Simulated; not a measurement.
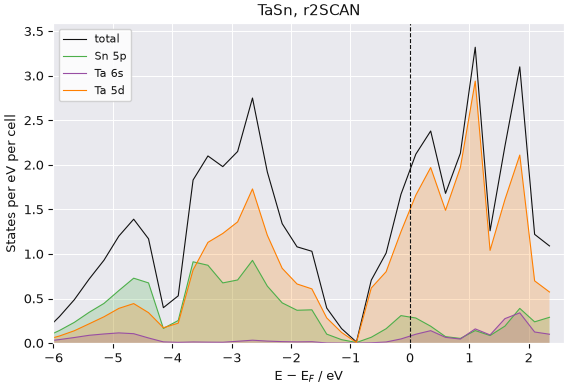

Density of states. Energies are counted from the Fermi level. The partial curves are projected on Löwdin-orthogonalised atomic shells.

System: TaSn, space group P1 (No. 1), 2 atoms in the cell, a cell with substituted atoms.

```
Ta Sn
1.0
     0.06311    2.72819    2.71887
     2.75124   -0.00109    2.78307
     2.73185    2.77300    0.01830
Ta Sn
1 1
Direct
  0.95709 0.01159 0.10469
  0.53623 0.48923 0.56093
```

DFT with r2SCAN, PAW plane waves, no spin polarisation, 6×6×6 k mesh.

> Metal or insulator, and how many states lie at the Fermi level?

It is a metal. The density of states at the Fermi level is about 1.9 per eV and cell (mean within 0.25 eV), or 0.95 per atom.

> What carries the states at the Fermi level?

By projected weight, the states within 0.3 eV of the Fermi level are Ta 5d (80 %) and Sn 5p (15 %).

The structure was built from a prototype or by substitution, so it need not be a known phase. The atoms aren't at rest in this cell (largest force 3.1 eV/Å), so the relaxed material can differ. The cell is at 16 GPa in this functional. Spin-orbit coupling is left out, which matters for Ta.

Run time: the run behind this (2 atoms in its input) took 54 s (wall time) on 2 threads (processor not recorded). The command was `dft run input.yaml --threads 2 --pin off --max-ram 2560MiB --backend cpu --events-out ev --progress --plain --runs-dir out`. The program was a development build.
